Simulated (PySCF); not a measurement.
```xyz
6
charge 0, multiplicity 1
C    -0.6150    1.6822    0.4408
C     0.0083    0.6649    0.2054
N     0.6683   -0.4185   -0.0404
C     1.2848   -1.4174   -0.2610
S     2.0970   -2.7287   -0.5518
H    -1.1568    2.5863    0.6447
```

What structure does this define?

The molecule is C3HNS. As SMILES it reads `C#CN=C=S`. It has no ring. Among its groups: alkyne. The point group is C∞v. All atoms lie on one line. Coordination: 3 C linear; 1 N linear.

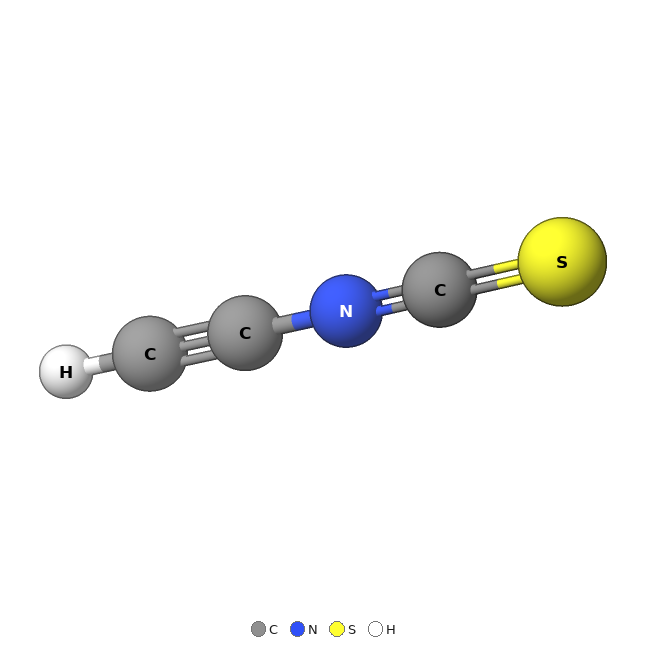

(Drawn from a calculation with PySCF.)

Time and hardware: the PBE0/pcSseg-1 NMR shielding run behind this (6 atoms in its input) needed 17 s (wall time) on one thread (processor not recorded).
